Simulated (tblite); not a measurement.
## Frequency calculation of C₆H₁₃BO₂Si

- system: C₆H₁₃BO₂Si, SMILES CCC[SiH2]C1=CO[BH2-][O+]=C1
- method: GFN2-xTB harmonic vibrations, gas phase (tblite 0.8.0)

It belongs to a series of runs on one base structure; here: CH2 inserted into a C-C bond.

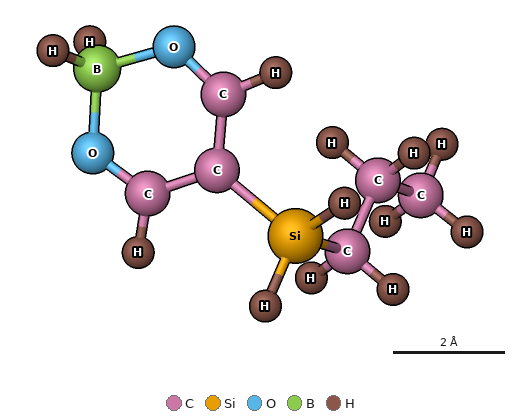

The input geometry (ball-and-stick view, seen at a tilt). Bond lengths as drawn: B–H 1.19 Å, B–O 1.54 Å, C–C 1.40 to 1.53 Å, C–H 1.09 Å, C–O 1.26 Å, C–Si 1.88 to 1.91 Å and H–Si 1.47 Å.

## Input file
```
{"job": {"kind": "ir", "xc": "GFN2-xTB", "basis": "xTB"}, "charge": 0, "multiplicity": 1}
C     -3.143545    -1.369365     0.561487
C     -2.003151    -0.357577     0.548037
C     -1.725582     0.164191    -0.861996
Si    -0.335887     1.466086    -0.928056
C      1.247205     0.735599    -0.232688
C      2.146885     0.008245    -1.012568
O      3.214852    -0.528646    -0.616965
B      3.652709    -0.451796     0.858003
O      2.644588     0.400241     1.651984
C      1.615196     0.876757     1.105567
H     -3.327613    -1.728813     1.571522
H     -4.059064    -0.916032     0.186561
H     -2.903255    -2.223459    -0.068505
H     -2.256808     0.478823     1.203260
H     -1.100232    -0.826116     0.947357
H     -2.644916     0.591912    -1.266012
H     -1.475698    -0.683358    -1.504827
H     -0.694314     2.632017    -0.111789
H     -0.095435     1.869982    -2.317746
H      1.934953    -0.116916    -2.077748
H      4.704608     0.098929     0.898041
H      3.629057    -1.554632     1.303173
H      0.970695     1.460910     1.767473
```

The first line tells a small driver script what to run in tblite; the rest is the geometry in Å.

Run on 1 CPU thread, shared host.

Launched with:
```bash
OMP_NUM_THREADS=1 python <driver script> task.json out
```

## What the program printed
```
mode    cm-1     km/mol
  1       2.6      0.03
  2      34.3      2.48
  3      55.2      5.59
  4      66.1      0.77
  5     116.9      0.08
  6     178.5      0.44
  7     204.3      1.99
  8     235.2      0.08
  9     246.9      2.23
 10     257.9      0.00
 11     352.8      8.74
 12     370.8      5.08
 13     470.1     16.62
 14     478.7     63.22
 15     536.8      1.00
 16     540.0     16.86
 17     575.9     41.17
 18     591.3      3.09
 19     677.4    154.40
 20     705.2     22.13
 21     734.3     55.80
 22     770.1    239.35
 23     773.9    244.89
 24     841.8     32.60
 25     844.7     41.98
 26     907.3     63.40
 27     935.7      0.01
 28     951.7      2.61
 29     959.0      0.95
 30     973.7      0.12
 31    1010.0     30.64
 32    1043.2     14.92
 33    1078.3      5.89
 34    1112.5     19.41
 35    1188.9     12.53
 36    1212.5    110.48
 37    1227.6      0.96
 38    1246.3      4.77
 39    1283.2      0.47
 40    1318.3     25.26
 41    1350.9      6.72
 42    1357.2     32.02
 43    1358.4     12.97
 44    1416.0      2.10
 45    1442.3    779.86
 46    1480.1      1.82
 47    1498.0      0.00
 48    1503.1      3.16
 49    1506.0      1.27
 50    1635.5    848.41
 51    2226.5    362.44
 52    2233.9    229.65
 53    2474.7    194.68
 54    2490.6    217.04
 55    2933.5     48.20
 56    2937.0     25.51
 57    2954.7      1.60
 58    2964.7     76.46
 59    2976.3     28.95
 60    2982.1     39.30
 61    3027.4     53.31
 62    3030.2     48.62
 63    3035.4     30.90
```

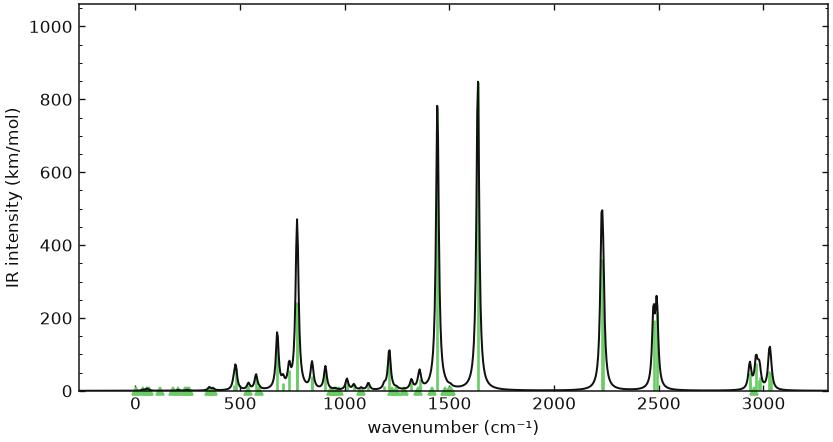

Harmonic infrared spectrum, unscaled: sticks (degenerate modes added up, dark ones marked on the axis) with a Lorentzian envelope of 16 cm⁻¹ full width, scaled to the tallest stick. 63 modes from 3 to 3035 cm⁻¹, none imaginary. The strongest line is at 1636 cm⁻¹ (848 km/mol).

## Summary

| quantity | value |
| --- | --- |
| outcome | converged |
| total energy | −832.6344 eV |
| zero-point energy | 111.3990 kcal/mol |
| wall time | 2.9 s |
| peak memory | 0.18 GiB |

Hardware used: one thread of Intel Xeon at 2.5 GHz. The machine was shared with other jobs.
